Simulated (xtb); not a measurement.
# C3H7SSi (SMILES C=C[SiH]SC): GFN1-xTB

Aim: the vertical ionisation energy of C3H7SSi at GFN1-xTB, from 2 runs. 

The results are computed with xtb 6.7.1.

10 further runs of the same task are left out: 10 set aside as unsound or not needed.

## (1) The system as given

The species is C3H7SSi (12 atoms), meant as a doublet with charge 0. SMILES: `C=C[SiH]SC`. The shape is that of a GFN2-xTB optimisation. This is one conformer, not always the lowest.

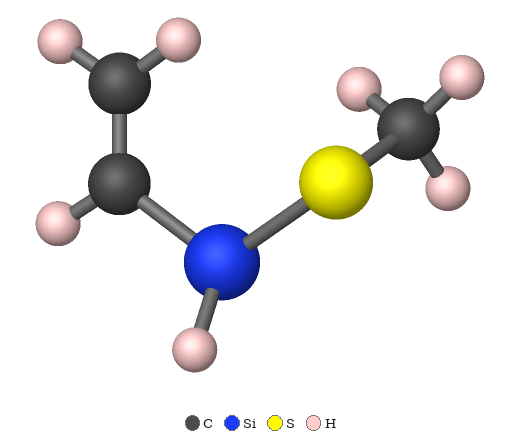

Viewed from a chosen angle; carbon dark grey, silicon blue, sulfur yellow, hydrogen pink.

## (2) Energy and gradient at GFN1-xTB

xcontrol

```
$chrg 0
$spin 1
$end
```

input.xyz

```xyz
12

C     -1.92839000     0.06423000     0.45713000
C     -1.13011000    -0.74352000     1.16085000
Si     0.72325000    -0.69192000     1.14044000
S      1.59230000     1.01293000     0.16318000
C      1.38464000     0.54598000    -1.59095000
H     -3.00118000    -0.04406000     0.45680000
H     -1.53752000     0.88641000    -0.12039000
H     -1.58091000    -1.55156000     1.72385000
H      1.42211000    -0.88709000     2.39634000
H      1.65617000     1.41689000    -2.17868000
H      2.04708000    -0.28136000    -1.82506000
H      0.35257000     0.27308000    -1.78351000
```

Command:

```sh
xtb input.xyz --grad --gfn 1 -I xcontrol > out.txt
```

Output:

```text
* xtb version 6.7.1
[...]
          :  # basis functions                  46          :
[...]
          :  # electrons                        29          :
[...]
          :  Hamiltonian                  GFN1-xTB          :
[...]
          :  net charge                          0          :
          :  unpaired electrons                  1          :
[...]
   *** convergence criteria satisfied after 12 iterations ***
[...]
         ::                     SUMMARY                     ::
         :::::::::::::::::::::::::::::::::::::::::::::::::::::
         :: total energy             -15.585646731303 Eh    ::
         :: gradient norm              0.045309539582 Eh/a0 ::
         :: HOMO-LUMO gap              1.597991050885 eV    ::
         ::.................................................::
         :: SCC energy               -15.773428317029 Eh    ::
         :: -> electrostatic           0.003926412781 Eh    ::
         :: repulsion energy           0.192894736037 Eh    ::
         :: dispersion energy         -0.005113150311 Eh    ::
         :: halogen bond corr.         0.000000000000 Eh    ::
         :: add. restraining           0.000000000000 Eh    ::
         :: total charge               0.000000000000 e     ::
         :::::::::::::::::::::::::::::::::::::::::::::::::::::
[...]
        15        1.0000           -0.3104098              -8.4467 (HOMO)
        16                         -0.2516847              -6.8487 (LUMO)
[...]
     #   Z sym  total        # sym  WBO       # sym  WBO       # sym  WBO
 ---------------------------------------------------------------------------
     1   6 C    3.976 --     2 C    1.764     6 H    0.976     7 H    0.974
                             3 Si   0.229
     2   6 C    3.971 --     1 C    1.764     3 Si   1.176     8 H    0.941
     3  14 Si   3.820 --     4 S    1.332     2 C    1.176     9 H    0.922
                             1 C    0.229
     4  16 S    2.389 --     3 Si   1.332     5 C    0.931
     5   6 C    3.981 --    11 H    0.993    12 H    0.990    10 H    0.990
                             4 S    0.931
     6   1 H    1.008 --     1 C    0.976
     7   1 H    1.011 --     1 C    0.974
     8   1 H    1.008 --     2 C    0.941
     9   1 H    1.008 --     3 Si   0.922
    10   1 H    1.015 --     5 C    0.990
[...]
          | TOTAL ENERGY              -15.585646731303 Eh   |
          | GRADIENT NORM               0.045309539582 Eh/α |
          | HOMO-LUMO GAP               1.597991050885 eV   |
           -------------------------------------------------
[...]
```

Standard error:

```text
normal termination of xtb
```

Wall time 0.038 s (1 thread of Intel Xeon 6975P-C (Granite Rapids), shared host).

## (3) The singlet cation at the same level

struc.xyz

```xyz
12
C3H7SSi
C     -1.928390     0.064230     0.457130
C     -1.130110    -0.743520     1.160850
Si     0.723250    -0.691920     1.140440
S      1.592300     1.012930     0.163180
C      1.384640     0.545980    -1.590950
H     -3.001180    -0.044060     0.456800
H     -1.537520     0.886410    -0.120390
H     -1.580910    -1.551560     1.723850
H      1.422110    -0.887090     2.396340
H      1.656170     1.416890    -2.178680
H      2.047080    -0.281360    -1.825060
H      0.352570     0.273080    -1.783510
```

Command:

```sh
xtb struc.xyz -c 1 --grad --gfn 1 | tee xtb.out
```

Output:

```text
* xtb version 6.7.1
[...]
          :  # basis functions                  46          :
[...]
          :  # electrons                        28          :
[...]
          :  Hamiltonian                  GFN1-xTB          :
[...]
          :  net charge                          1          :
          :  unpaired electrons                  0          :
[...]
   *** convergence criteria satisfied after 12 iterations ***
[...]
         ::                     SUMMARY                     ::
         :::::::::::::::::::::::::::::::::::::::::::::::::::::
         :: total energy             -15.175659766289 Eh    ::
         :: gradient norm              0.071385650131 Eh/a0 ::
         :: HOMO-LUMO gap              2.550285218606 eV    ::
         ::.................................................::
         :: SCC energy               -15.363441352015 Eh    ::
         :: -> electrostatic           0.090545024027 Eh    ::
         :: repulsion energy           0.192894736037 Eh    ::
         :: dispersion energy         -0.005113150311 Eh    ::
         :: halogen bond corr.         0.000000000000 Eh    ::
         :: add. restraining           0.000000000000 Eh    ::
         :: total charge               1.000000000000 e     ::
         :::::::::::::::::::::::::::::::::::::::::::::::::::::
[...]
        14        2.0000           -0.6065768             -16.5058 (HOMO)
        15                         -0.5128555             -13.9555 (LUMO)
[...]
     #   Z sym  total        # sym  WBO       # sym  WBO       # sym  WBO
 ---------------------------------------------------------------------------
     1   6 C    3.960 --     2 C    1.831     7 H    0.968     6 H    0.964
                             3 Si   0.186
     2   6 C    3.991 --     1 C    1.831     3 Si   1.109     8 H    0.921
     3  14 Si   3.813 --     4 S    1.454     2 C    1.109     9 H    0.874
                             1 C    0.186
     4  16 S    2.504 --     3 Si   1.454     5 C    0.893
     5   6 C    3.943 --    11 H    0.987    12 H    0.987    10 H    0.979
                             4 S    0.893
     6   1 H    0.996 --     1 C    0.964
     7   1 H    1.004 --     1 C    0.968
     8   1 H    0.995 --     2 C    0.921
     9   1 H    0.996 --     3 Si   0.874
    10   1 H    1.000 --     5 C    0.979
[...]
          | TOTAL ENERGY              -15.175659766289 Eh   |
          | GRADIENT NORM               0.071385650131 Eh/α |
          | HOMO-LUMO GAP               2.550285218606 eV   |
           -------------------------------------------------
[...]
```

Standard error:

```text
normal termination of xtb
```

Run time: 0.034 s. Hardware: 1 thread of Intel Xeon 6975P-C (Granite Rapids), shared host.

## (4) What came out

Level: GFN1-xTB.

| quantity | value |
| --- | --- |
| doublet C3H7SSi: total energy | -15.58565 Eh |
| doublet C3H7SSi: dipole moment | 1.21 D |
| doublet C3H7SSi: HOMO energy (partly filled) | -8.45 eV |
| doublet C3H7SSi: LUMO energy | -6.85 eV |
| doublet C3H7SSi: dispersion energy | -13.42 kJ/mol |
| doublet C3H7SSi: largest force on an atom | 1.321 eV/Å |
| singlet cation: total energy | -15.17566 Eh |
| singlet cation: HOMO energy | -16.51 eV |
| singlet cation: LUMO energy | -13.96 eV |
| singlet cation: HOMO–LUMO gap | 2.55 eV |
| singlet cation: dispersion energy | -13.42 kJ/mol |
| singlet cation: largest force on an atom | 2.904 eV/Å |
| vertical ionisation energy (to the singlet cation) | 11.156 eV |

What this shows: Removing an electron at fixed nuclei costs 11.16 eV (257 kcal/mol). The largest force (doublet C3H7SSi) is 1.32 eV/Å: the shape isn't a stationary point for this species at this level. Only the singlet of the ionised species was computed; a triplet could lie lower. No empirical shift is applied, and without it xTB methods put this difference several eV too high. Mulliken charges (doublet C3H7SSi) run from -0.13 on S4 to +0.17 on Si3. Mulliken charges (singlet cation) run from -0.07 on C2 to +0.57 on Si3.
